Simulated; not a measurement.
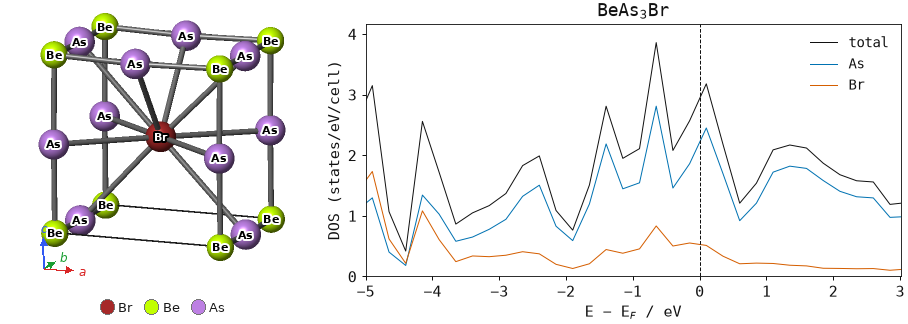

Density of states, beside the structure. Energies are counted from the Fermi level. The partial curves are projected on Löwdin-orthogonalised atomic shells.

System: BeAs3Br, space group P1, 5 atoms in the cell.

Space group P1 (No. 1). a = 4.002 Å, b = 4.042 Å, c = 4.172 Å, α = 90.73°, β = 91.68°, γ = 91.12°
```csv
atom,site,symmetry,x,y,z
Br,1a,1,0.4855,0.4941,0.4975
Be,1a,1,0.9925,0.0098,0.9946
As,1a,1,0.9911,0.0001,0.4942
As,1a,1,0.9980,0.4922,0.9909
As,1a,1,0.4891,0.9910,0.9857
```

Level of theory: DFT with r2SCAN, PAW plane waves, no spin polarisation, 5×5×4 k mesh, Fermi-Dirac smearing of 0.059 eV.

Question: What is the density of states at the Fermi level?

Answer: It is a metal. The density of states at the Fermi level is about 2.9 per eV and cell (mean within 0.25 eV), or 0.57 per atom.

Question: Which states dominate at the Fermi level?

Answer: By projected weight, the states within 0.3 eV of the Fermi level are As (80 %) and Br (20 %).

The structure was built from a prototype or by substitution, so it need not be a known phase. The atoms aren't at rest in this cell (largest force 1.6 eV/Å), so the relaxed material can differ. The cell is at 50 GPa in this functional.

Cost: the run behind this (5 atoms in its input) took 27 s (wall time) on one thread (processor not recorded). The program was a development build.
